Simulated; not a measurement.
Run report: BSiN2H9, molecular dynamics (part 1 of 3)

The run: molecular dynamics of BSiN2H9. Method and program: RKS CAM-B3LYP/6-31G*.

It belongs to a series of runs on one base structure; here: dynamics from the highest image of the converged band. Figures and captions count atoms from 1; the log counts them from 0 in places.

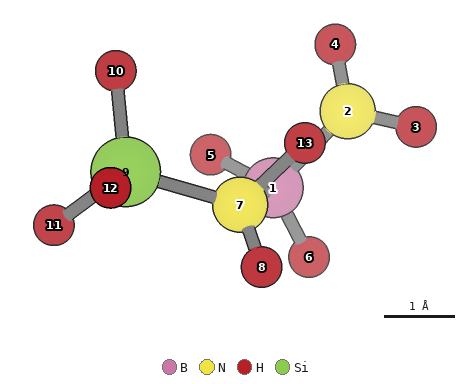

Fig. 1: The starting structure (ball-and-stick view, seen at a tilt; atoms are numbered from 1 in the order of the input). Bond lengths as drawn: B–H 1.20 to 1.21 Å, B–N 1.59 to 1.63 Å, H–N 1.02 to 1.28 Å, H–Si 1.48 to 1.49 Å and N–Si 1.76 Å.

### Input file
```yaml
crystal:
  periodic: [false, false, false]
  atoms:
    - { symbol: B, position_ang: [0.048418, 0.369628, 0.396889] }
    - { symbol: "N", position_ang: [-0.121464, -0.394237, 1.782379] }
    - { symbol: H, position_ang: [-0.914325, -1.022746, 1.864628] }
    - { symbol: H, position_ang: [0.706671, -0.845676, 2.158114] }
    - { symbol: H, position_ang: [1.173449, 0.292293, -0.034326] }
    - { symbol: H, position_ang: [-0.829043, 0.112299, -0.387039] }
    - { symbol: "N", position_ang: [-0.210551, 1.817897, 1.105035] }
    - { symbol: H, position_ang: [-1.113317, 2.22342, 0.870746] }
    - { symbol: Si, position_ang: [1.12703, 2.957996, 1.150928] }
    - { symbol: H, position_ang: [2.246911, 2.29958, 1.862483] }
    - { symbol: H, position_ang: [1.570109, 3.364515, -0.20459] }
    - { symbol: H, position_ang: [0.721452, 4.179269, 1.895195] }
    - { symbol: H, position_ang: [-0.291938, 0.908661, 2.002058] }
basis:
  gaussian: { orbitals: "6-31G*" }
hamiltonian:
  xc: cam_b3lyp
md:
  timestep: 0.5
  n_steps: 200
  ensemble: nve
  temperature: 100.0
  initial_velocities: maxwell_boltzmann
  seed: 4626
```

Machine: 2 threads of Arm Neoverse V1, 24 GiB of memory available, shared host.

Launch command:
```bash
dft run input.yaml --threads 2 --pin off --max-ram 3072MiB --backend cpu --events-out ev --progress --plain --runs-dir out
```

### Log
```
Engine: dft, aarch64-unknown-linux-gnu
Functional definition: CAM-B3LYP
  parameter alpha = 0.19
  parameter beta = 0.46
  parameter omega = 0.33/bohr
  parameter ac = 0.81
  exchange = (1 - alpha - beta)*b88_x + beta*b88_x_sr(omega) + alpha*exact_x + beta*exact_x_lr(omega)
  correlation = (1 - ac)*vwn5_c + ac*lyp_c
967 factors; integrals over basis functions are off by at most 6.9e-4 eV
355 factors; integrals over basis functions are off by at most 5.9e-7 eV
mean field evaluation 1: about -11673.0605 eV, gradient 5.3e1 eV
mean field evaluation 2: about -11671.9828 eV, gradient 5.7e1 eV
mean field evaluation 4: about -11678.5008 eV, gradient 2.0e0 eV
mean field evaluation 8: about -11678.5252 eV, gradient 6.6e-2 eV
mean field evaluation 16: about -11678.5253 eV, gradient 3.0e-5 eV
mean field -11678.52526383 eV, -429.1778874569 hartree, gradient 3.0e-5 eV, S^2 0.000000; 0 other end points of the search recorded, 0 dependent functions left out
the calculation of the forces begins
reference -11678.52538733 eV, -429.1778919955 hartree; 21, 21 occupied and 61, 61 virtual orbitals, 967 factors
md step     0: t =     0.00 fs  T =   100.0 K  F+E_penalty+E_count = -11678.52526383 eV  E_kin = 0.142186 eV  conserved = -11678.38307783 eV  (25 SCF iters)
these checks for a lower state are left out or cut short: starts, cluster_reference, orbital_swaps, neighbouring_geometries, increment
967 factors; integrals over basis functions are off by at most 6.9e-4 eV
355 factors; integrals over basis functions are off by at most 5.9e-7 eV
mean field -11678.52343454 eV, -429.1778202320 hartree, gradient 2.1e-5 eV, S^2 0.000000; 0 other end points of the search recorded, 0 dependent functions left out
the calculation of the forces begins
reference -11678.52355791 eV, -429.1778247654 hartree; 21, 21 occupied and 61, 61 virtual orbitals, 967 factors
md step     1: t =     0.50 fs  T =    98.7 K  F+E_penalty+E_count = -11678.52343454 eV  E_kin = 0.140390 eV  conserved = -11678.38304440 eV  (23 SCF iters)
[... from here on the SCF iterations and repeated set-up lines of each step are left out, up to the last step ...]
md step     2: t =     1.00 fs  T =    94.8 K  F+E_penalty+E_count = -11678.51780622 eV  E_kin = 0.134846 eV  conserved = -11678.38296059 eV  (23 SCF iters)
md step     3: t =     1.50 fs  T =    89.2 K  F+E_penalty+E_count = -11678.50968396 eV  E_kin = 0.126827 eV  conserved = -11678.38285711 eV  (23 SCF iters)
md step     4: t =     2.00 fs  T =    82.9 K  F+E_penalty+E_count = -11678.50068990 eV  E_kin = 0.117923 eV  conserved = -11678.38276714 eV  (23 SCF iters)
md step     5: t =     2.50 fs  T =    77.0 K  F+E_penalty+E_count = -11678.49224171 eV  E_kin = 0.109527 eV  conserved = -11678.38271491 eV  (24 SCF iters)
md step     6: t =     3.00 fs  T =    72.1 K  F+E_penalty+E_count = -11678.48516656 eV  E_kin = 0.102457 eV  conserved = -11678.38270970 eV  (24 SCF iters)
md step     7: t =     3.50 fs  T =    68.1 K  F+E_penalty+E_count = -11678.47955387 eV  E_kin = 0.096810 eV  conserved = -11678.38274367 eV  (24 SCF iters)
md step     8: t =     4.00 fs  T =    64.8 K  F+E_penalty+E_count = -11678.47488179 eV  E_kin = 0.092088 eV  conserved = -11678.38279401 eV  (24 SCF iters)
md step     9: t =     4.50 fs  T =    61.6 K  F+E_penalty+E_count = -11678.47037901 eV  E_kin = 0.087549 eV  conserved = -11678.38283005 eV  (24 SCF iters)
md step    10: t =     5.00 fs  T =    58.1 K  F+E_penalty+E_count = -11678.46550560 eV  E_kin = 0.082681 eV  conserved = -11678.38282496 eV  (24 SCF iters)
md step    11: t =     5.50 fs  T =    54.6 K  F+E_penalty+E_count = -11678.46036886 eV  E_kin = 0.077601 eV  conserved = -11678.38276833 eV  (24 SCF iters)
md step    12: t =     6.00 fs  T =    51.5 K  F+E_penalty+E_count = -11678.45587490 eV  E_kin = 0.073200 eV  conserved = -11678.38267446 eV  (24 SCF iters)
md step    13: t =     6.50 fs  T =    49.9 K  F+E_penalty+E_count = -11678.45349976 eV  E_kin = 0.070921 eV  conserved = -11678.38257831 eV  (24 SCF iters)
md step    14: t =     7.00 fs  T =    50.8 K  F+E_penalty+E_count = -11678.45475192 eV  E_kin = 0.072234 eV  conserved = -11678.38251813 eV  (24 SCF iters)
md step    15: t =     7.50 fs  T =    54.9 K  F+E_penalty+E_count = -11678.46059505 eV  E_kin = 0.078082 eV  conserved = -11678.38251313 eV  (27 SCF iters)
md step    16: t =     8.00 fs  T =    62.3 K  F+E_penalty+E_count = -11678.47115612 eV  E_kin = 0.088601 eV  conserved = -11678.38255484 eV  (27 SCF iters)
md step    17: t =     8.50 fs  T =    72.6 K  F+E_penalty+E_count = -11678.48586384 eV  E_kin = 0.103249 eV  conserved = -11678.38261508 eV  (27 SCF iters)
md step    18: t =     9.00 fs  T =    85.3 K  F+E_penalty+E_count = -11678.50388465 eV  E_kin = 0.121215 eV  conserved = -11678.38266923 eV  (27 SCF iters)
md step    19: t =     9.50 fs  T =    99.7 K  F+E_penalty+E_count = -11678.52452560 eV  E_kin = 0.141812 eV  conserved = -11678.38271346 eV  (27 SCF iters)
md step    20: t =    10.00 fs  T =   115.7 K  F+E_penalty+E_count = -11678.54732764 eV  E_kin = 0.164559 eV  conserved = -11678.38276882 eV  (25 SCF iters)
md step    21: t =    10.50 fs  T =   132.9 K  F+E_penalty+E_count = -11678.57179070 eV  E_kin = 0.188924 eV  conserved = -11678.38286717 eV  (27 SCF iters)
md step    22: t =    11.00 fs  T =   150.4 K  F+E_penalty+E_count = -11678.59693805 eV  E_kin = 0.213915 eV  conserved = -11678.38302349 eV  (26 SCF iters)
md step    23: t =    11.50 fs  T =   167.3 K  F+E_penalty+E_count = -11678.62111706 eV  E_kin = 0.237910 eV  conserved = -11678.38320709 eV  (26 SCF iters)
md step    24: t =    12.00 fs  T =   182.2 K  F+E_penalty+E_count = -11678.64244817 eV  E_kin = 0.259118 eV  conserved = -11678.38333033 eV  (26 SCF iters)
md step    25: t =    12.50 fs  T =   194.6 K  F+E_penalty+E_count = -11678.66004911 eV  E_kin = 0.276765 eV  conserved = -11678.38328426 eV  (26 SCF iters)
md step    26: t =    13.00 fs  T =   205.7 K  F+E_penalty+E_count = -11678.67546816 eV  E_kin = 0.292434 eV  conserved = -11678.38303386 eV  (26 SCF iters)
md step    27: t =    13.50 fs  T =   218.2 K  F+E_penalty+E_count = -11678.69296950 eV  E_kin = 0.310257 eV  conserved = -11678.38271255 eV  (27 SCF iters)
md step    28: t =    14.00 fs  T =   235.5 K  F+E_penalty+E_count = -11678.71745016 eV  E_kin = 0.334865 eV  conserved = -11678.38258473 eV  (27 SCF iters)
md step    29: t =    14.50 fs  T =   258.7 K  F+E_penalty+E_count = -11678.75067647 eV  E_kin = 0.367844 eV  conserved = -11678.38283220 eV  (26 SCF iters)
md step    30: t =    15.00 fs  T =   285.2 K  F+E_penalty+E_count = -11678.78883317 eV  E_kin = 0.405468 eV  conserved = -11678.38336550 eV  (25 SCF iters)
md step    31: t =    15.50 fs  T =   309.5 K  F+E_penalty+E_count = -11678.82390873 eV  E_kin = 0.440017 eV  conserved = -11678.38389205 eV  (25 SCF iters)
md step    32: t =    16.00 fs  T =   326.2 K  F+E_penalty+E_count = -11678.84794463 eV  E_kin = 0.463783 eV  conserved = -11678.38416166 eV  (27 SCF iters)
md step    33: t =    16.50 fs  T =   332.4 K  F+E_penalty+E_count = -11678.85674754 eV  E_kin = 0.472631 eV  conserved = -11678.38411611 eV  (27 SCF iters)
md step    34: t =    17.00 fs  T =   328.5 K  F+E_penalty+E_count = -11678.85089302 eV  E_kin = 0.467047 eV  conserved = -11678.38384596 eV  (27 SCF iters)
md step    35: t =    17.50 fs  T =   317.2 K  F+E_penalty+E_count = -11678.83450143 eV  E_kin = 0.451025 eV  conserved = -11678.38347637 eV  (27 SCF iters)
md step    36: t =    18.00 fs  T =   302.6 K  F+E_penalty+E_count = -11678.81337460 eV  E_kin = 0.430273 eV  conserved = -11678.38310134 eV  (27 SCF iters)
md step    37: t =    18.50 fs  T =   288.9 K  F+E_penalty+E_count = -11678.79349967 eV  E_kin = 0.410719 eV  conserved = -11678.38278075 eV  (27 SCF iters)
md step    38: t =    19.00 fs  T =   279.5 K  F+E_penalty+E_count = -11678.78003509 eV  E_kin = 0.397474 eV  conserved = -11678.38256146 eV  (27 SCF iters)
md step    39: t =    19.50 fs  T =   277.1 K  F+E_penalty+E_count = -11678.77650979 eV  E_kin = 0.394019 eV  conserved = -11678.38249117 eV  (25 SCF iters)
md step    40: t =    20.00 fs  T =   282.3 K  F+E_penalty+E_count = -11678.78404967 eV  E_kin = 0.401435 eV  conserved = -11678.38261482 eV  (27 SCF iters)
md step    41: t =    20.50 fs  T =   293.8 K  F+E_penalty+E_count = -11678.80070345 eV  E_kin = 0.417750 eV  conserved = -11678.38295351 eV  (26 SCF iters)
md step    42: t =    21.00 fs  T =   307.9 K  F+E_penalty+E_count = -11678.82120346 eV  E_kin = 0.437734 eV  conserved = -11678.38346971 eV  (26 SCF iters)
md step    43: t =    21.50 fs  T =   319.1 K  F+E_penalty+E_count = -11678.83770274 eV  E_kin = 0.453678 eV  conserved = -11678.38402488 eV  (26 SCF iters)
md step    44: t =    22.00 fs  T =   321.9 K  F+E_penalty+E_count = -11678.84207202 eV  E_kin = 0.457706 eV  conserved = -11678.38436573 eV  (26 SCF iters)
md step    45: t =    22.50 fs  T =   313.4 K  F+E_penalty+E_count = -11678.82983000 eV  E_kin = 0.445626 eV  conserved = -11678.38420400 eV  (26 SCF iters)
md step    46: t =    23.00 fs  T =   296.0 K  F+E_penalty+E_count = -11678.80430386 eV  E_kin = 0.420859 eV  conserved = -11678.38344455 eV  (26 SCF iters)
md step    47: t =    23.50 fs  T =   277.9 K  F+E_penalty+E_count = -11678.77762621 eV  E_kin = 0.395201 eV  conserved = -11678.38242482 eV  (27 SCF iters)
md step    48: t =    24.00 fs  T =   269.8 K  F+E_penalty+E_count = -11678.76536728 eV  E_kin = 0.383550 eV  conserved = -11678.38181730 eV  (27 SCF iters)
md step    49: t =    24.50 fs  T =   277.5 K  F+E_penalty+E_count = -11678.77663168 eV  E_kin = 0.394562 eV  conserved = -11678.38206990 eV  (26 SCF iters)
md step    50: t =    25.00 fs  T =   298.7 K  F+E_penalty+E_count = -11678.80761281 eV  E_kin = 0.424652 eV  conserved = -11678.38296077 eV  (26 SCF iters)
md step    51: t =    25.50 fs  T =   324.1 K  F+E_penalty+E_count = -11678.84472594 eV  E_kin = 0.460873 eV  conserved = -11678.38385292 eV  (27 SCF iters)
md step    52: t =    26.00 fs  T =   344.3 K  F+E_penalty+E_count = -11678.87388642 eV  E_kin = 0.489602 eV  conserved = -11678.38428474 eV  (27 SCF iters)
md step    53: t =    26.50 fs  T =   354.1 K  F+E_penalty+E_count = -11678.88764771 eV  E_kin = 0.503441 eV  conserved = -11678.38420679 eV  (27 SCF iters)
md step    54: t =    27.00 fs  T =   353.5 K  F+E_penalty+E_count = -11678.88643002 eV  E_kin = 0.502616 eV  conserved = -11678.38381419 eV  (27 SCF iters)
md step    55: t =    27.50 fs  T =   346.4 K  F+E_penalty+E_count = -11678.87586092 eV  E_kin = 0.492537 eV  conserved = -11678.38332422 eV  (27 SCF iters)
md step    56: t =    28.00 fs  T =   338.0 K  F+E_penalty+E_count = -11678.86345373 eV  E_kin = 0.480570 eV  conserved = -11678.38288348 eV  (27 SCF iters)
md step    57: t =    28.50 fs  T =   333.1 K  F+E_penalty+E_count = -11678.85617795 eV  E_kin = 0.473602 eV  conserved = -11678.38257567 eV  (27 SCF iters)
md step    58: t =    29.00 fs  T =   335.1 K  F+E_penalty+E_count = -11678.85897421 eV  E_kin = 0.476521 eV  conserved = -11678.38245275 eV  (25 SCF iters)
md step    59: t =    29.50 fs  T =   345.5 K  F+E_penalty+E_count = -11678.87381984 eV  E_kin = 0.491268 eV  conserved = -11678.38255150 eV  (27 SCF iters)
md step    60: t =    30.00 fs  T =   363.1 K  F+E_penalty+E_count = -11678.89912204 eV  E_kin = 0.516235 eV  conserved = -11678.38288679 eV  (26 SCF iters)
md step    61: t =    30.50 fs  T =   384.1 K  F+E_penalty+E_count = -11678.92955206 eV  E_kin = 0.546129 eV  conserved = -11678.38342271 eV  (27 SCF iters)
md step    62: t =    31.00 fs  T =   402.8 K  F+E_penalty+E_count = -11678.95673786 eV  E_kin = 0.572702 eV  conserved = -11678.38403548 eV  (27 SCF iters)
md step    63: t =    31.50 fs  T =   412.7 K  F+E_penalty+E_count = -11678.97135101 eV  E_kin = 0.586860 eV  conserved = -11678.38449112 eV  (27 SCF iters)
md step    64: t =    32.00 fs  T =   409.5 K  F+E_penalty+E_count = -11678.96678713 eV  E_kin = 0.582284 eV  conserved = -11678.38450309 eV  (27 SCF iters)
md step    65: t =    32.50 fs  T =   393.5 K  F+E_penalty+E_count = -11678.94339888 eV  E_kin = 0.559476 eV  conserved = -11678.38392296 eV  (27 SCF iters)
md step    66: t =    33.00 fs  T =   370.9 K  F+E_penalty+E_count = -11678.91038468 eV  E_kin = 0.527405 eV  conserved = -11678.38297984 eV  (27 SCF iters)
md step    67: t =    33.50 fs  T =   351.5 K  F+E_penalty+E_count = -11678.88207050 eV  E_kin = 0.499808 eV  conserved = -11678.38226261 eV  (27 SCF iters)
md step    68: t =    34.00 fs  T =   342.5 K  F+E_penalty+E_count = -11678.86921754 eV  E_kin = 0.486955 eV  conserved = -11678.38226232 eV  (27 SCF iters)
md step    69: t =    34.50 fs  T =   343.9 K  F+E_penalty+E_count = -11678.87194348 eV  E_kin = 0.489043 eV  conserved = -11678.38290097 eV  (27 SCF iters)
md step    70: t =    35.00 fs  T =   349.6 K  F+E_penalty+E_count = -11678.88074683 eV  E_kin = 0.497099 eV  conserved = -11678.38364786 eV  (27 SCF iters)
md step    71: t =    35.50 fs  T =   351.7 K  F+E_penalty+E_count = -11678.88410998 eV  E_kin = 0.500066 eV  conserved = -11678.38404414 eV  (26 SCF iters)
md step    72: t =    36.00 fs  T =   345.6 K  F+E_penalty+E_count = -11678.87542783 eV  E_kin = 0.491438 eV  conserved = -11678.38398965 eV  (27 SCF iters)
md step    73: t =    36.50 fs  T =   331.5 K  F+E_penalty+E_count = -11678.85491311 eV  E_kin = 0.471278 eV  conserved = -11678.38363474 eV  (27 SCF iters)
md step    74: t =    37.00 fs  T =   312.6 K  F+E_penalty+E_count = -11678.82763488 eV  E_kin = 0.444461 eV  conserved = -11678.38317357 eV  (27 SCF iters)
md step    75: t =    37.50 fs  T =   293.9 K  F+E_penalty+E_count = -11678.80060246 eV  E_kin = 0.417856 eV  conserved = -11678.38274620 eV  (27 SCF iters)
md step    76: t =    38.00 fs  T =   279.9 K  F+E_penalty+E_count = -11678.78048389 eV  E_kin = 0.398044 eV  conserved = -11678.38244016 eV  (27 SCF iters)
md step    77: t =    38.50 fs  T =   274.1 K  F+E_penalty+E_count = -11678.77209520 eV  E_kin = 0.389778 eV  conserved = -11678.38231728 eV  (25 SCF iters)
md step    78: t =    39.00 fs  T =   277.7 K  F+E_penalty+E_count = -11678.77733888 eV  E_kin = 0.394914 eV  conserved = -11678.38242495 eV  (24 SCF iters)
md step    79: t =    39.50 fs  T =   289.5 K  F+E_penalty+E_count = -11678.79446204 eV  E_kin = 0.411681 eV  conserved = -11678.38278121 eV  (27 SCF iters)
md step    80: t =    40.00 fs  T =   305.6 K  F+E_penalty+E_count = -11678.81786989 eV  E_kin = 0.434530 eV  conserved = -11678.38333974 eV  (27 SCF iters)
md step    81: t =    40.50 fs  T =   320.1 K  F+E_penalty+E_count = -11678.83901799 eV  E_kin = 0.455069 eV  conserved = -11678.38394863 eV  (27 SCF iters)
md step    82: t =    41.00 fs  T =   326.8 K  F+E_penalty+E_count = -11678.84894182 eV  E_kin = 0.464601 eV  conserved = -11678.38434120 eV  (27 SCF iters)
md step    83: t =    41.50 fs  T =   322.2 K  F+E_penalty+E_count = -11678.84238959 eV  E_kin = 0.458157 eV  conserved = -11678.38423240 eV  (27 SCF iters)
md step    84: t =    42.00 fs  T =   308.3 K  F+E_penalty+E_count = -11678.82192255 eV  E_kin = 0.438368 eV  conserved = -11678.38355418 eV  (27 SCF iters)
md step    85: t =    42.50 fs  T =   292.4 K  F+E_penalty+E_count = -11678.79848269 eV  E_kin = 0.415810 eV  conserved = -11678.38267228 eV  (27 SCF iters)
md step    86: t =    43.00 fs  T =   283.7 K  F+E_penalty+E_count = -11678.78562335 eV  E_kin = 0.403393 eV  conserved = -11678.38223018 eV  (27 SCF iters)
md step    87: t =    43.50 fs  T =   286.6 K  F+E_penalty+E_count = -11678.79005772 eV  E_kin = 0.407480 eV  conserved = -11678.38257760 eV  (27 SCF iters)
md step    88: t =    44.00 fs  T =   297.7 K  F+E_penalty+E_count = -11678.80663249 eV  E_kin = 0.423217 eV  conserved = -11678.38341526 eV  (27 SCF iters)
md step    89: t =    44.50 fs  T =   308.4 K  F+E_penalty+E_count = -11678.82258912 eV  E_kin = 0.438456 eV  conserved = -11678.38413321 eV  (27 SCF iters)
md step    90: t =    45.00 fs  T =   310.9 K  F+E_penalty+E_count = -11678.82649298 eV  E_kin = 0.442124 eV  conserved = -11678.38436906 eV  (27 SCF iters)
md step    91: t =    45.50 fs  T =   302.3 K  F+E_penalty+E_count = -11678.81393313 eV  E_kin = 0.429777 eV  conserved = -11678.38415574 eV  (27 SCF iters)
md step    92: t =    46.00 fs  T =   284.0 K  F+E_penalty+E_count = -11678.78749168 eV  E_kin = 0.403784 eV  conserved = -11678.38370774 eV  (27 SCF iters)
md step    93: t =    46.50 fs  T =   260.6 K  F+E_penalty+E_count = -11678.75372816 eV  E_kin = 0.370514 eV  conserved = -11678.38321397 eV  (27 SCF iters)
md step    94: t =    47.00 fs  T =   237.3 K  F+E_penalty+E_count = -11678.72023379 eV  E_kin = 0.337449 eV  conserved = -11678.38278468 eV  (27 SCF iters)
md step    95: t =    47.50 fs  T =   218.9 K  F+E_penalty+E_count = -11678.69374645 eV  E_kin = 0.311261 eV  conserved = -11678.38248555 eV  (27 SCF iters)
md step    96: t =    48.00 fs  T =   208.6 K  F+E_penalty+E_count = -11678.67896840 eV  E_kin = 0.296597 eV  conserved = -11678.38237153 eV  (25 SCF iters)
md step    97: t =    48.50 fs  T =   207.6 K  F+E_penalty+E_count = -11678.67763490 eV  E_kin = 0.295147 eV  conserved = -11678.38248833 eV  (27 SCF iters)
md step    98: t =    49.00 fs  T =   214.5 K  F+E_penalty+E_count = -11678.68782151 eV  E_kin = 0.304975 eV  conserved = -11678.38284644 eV  (27 SCF iters)
md step    99: t =    49.50 fs  T =   225.4 K  F+E_penalty+E_count = -11678.70388307 eV  E_kin = 0.320502 eV  conserved = -11678.38338135 eV  (26 SCF iters)
md step   100: t =    50.00 fs  T =   234.7 K  F+E_penalty+E_count = -11678.71760566 eV  E_kin = 0.333684 eV  conserved = -11678.38392117 eV  (27 SCF iters)
md step   101: t =    50.50 fs  T =   236.9 K  F+E_penalty+E_count = -11678.72098925 eV  E_kin = 0.336787 eV  conserved = -11678.38420222 eV  (27 SCF iters)
md step   102: t =    51.00 fs  T =   229.5 K  F+E_penalty+E_count = -11678.71027222 eV  E_kin = 0.326281 eV  conserved = -11678.38399103 eV  (27 SCF iters)
md step   103: t =    51.50 fs  T =   215.2 K  F+E_penalty+E_count = -11678.68923700 eV  E_kin = 0.305932 eV  conserved = -11678.38330545 eV  (27 SCF iters)
md step   104: t =    52.00 fs  T =   201.2 K  F+E_penalty+E_count = -11678.66860893 eV  E_kin = 0.286069 eV  conserved = -11678.38254041 eV  (27 SCF iters)
md step   105: t =    52.50 fs  T =   195.4 K  F+E_penalty+E_count = -11678.66003682 eV  E_kin = 0.277807 eV  conserved = -11678.38223009 eV  (27 SCF iters)
```

The CAM-B3LYP/6-31G* dynamics run behind this (13 atoms in its input) needed 7.8 min (wall time) on 2 threads of Arm Neoverse V1. The machine was shared, and the program was a development build.
